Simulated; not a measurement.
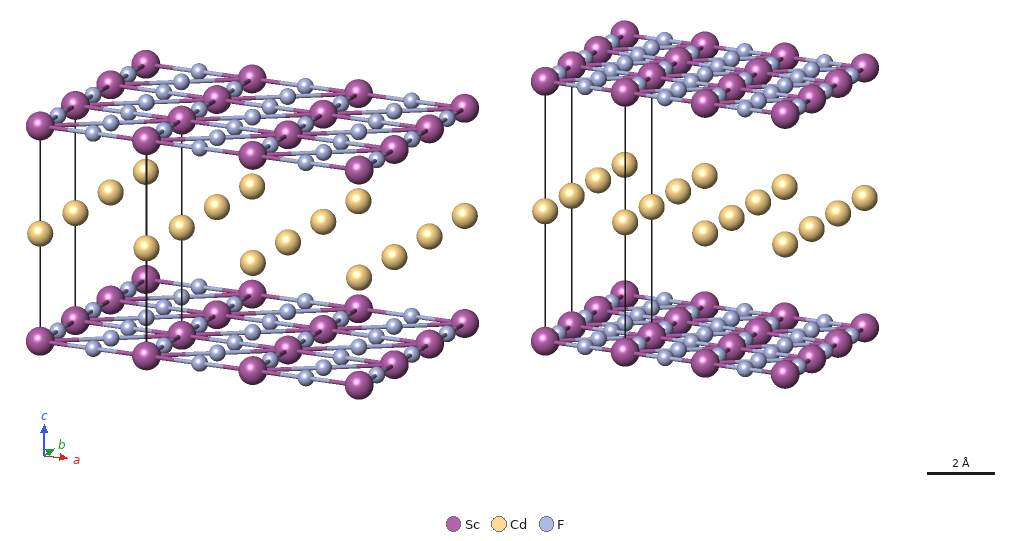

Two geometries of a crystal of ScCdF$_{3}$ (a generated structure, set up in P6/mmm) (coarse preliminary run), drawn at one scale. One is the start of a relaxation, the other its converged end. The picture is a ball-and-stick view of the cell of the calculation, repeated 3 × 3 × 1 with one cell outlined, seen slightly off an axis.

Level of theory: DFT PBE, scalar-relativistic, plane waves, PAW. Settings: plane-wave cutoff 420 eV; k-point mesh 6 × 6 × 2; occupations gaussian; smearing width 0.1 eV; no spin polarisation; cell and atoms relaxed; force threshold 0.04 eV/Å; at most 70 steps.

**Which of the two is the end point?**

The left one is the relaxed one. The atoms keep their places relative to the cell (all moves are under 0.005 Å). The drawn cell changes as follows: a = b 3.325 → 4.418 Å (+32.9 %), c 7.875 → 6.521 Å (−17.2 %); the volume changes by +46.3 %. Among the contacts that change: Sc–Sc 3.325 → 4.418 Å, F–Sc 1.662 → 2.209 Å. The space group stays P6/mmm (No. 191). The energy falls by 21.126 eV per cell of the calculation in 13 accepted moves (16 points after the start). All forces vanish by symmetry, so only the cell relaxes. Pressure: 137.60 GPa at the start and 0.31 GPa at the end. At 3 points the geometry stayed and the basis and grid were re-selected for the new cell (energy shift of 1.437 eV per cell of the calculation at most each time).

Limits of the set-up: the k-point mesh may be coarse for a cell with partly filled bands.

Run time: the PBE cell relaxation behind this (5 atoms in its input) took 37 s of wall time on one thread of Arm Neoverse V2, with a peak memory of 0.39 GiB. Launch command: `dft run input.yaml --threads 1 --pin off --max-ram 2048MiB --backend cpu --events-out ev --progress --plain --runs-dir out`. The host was shared, so the time is rough. The program was a development build.
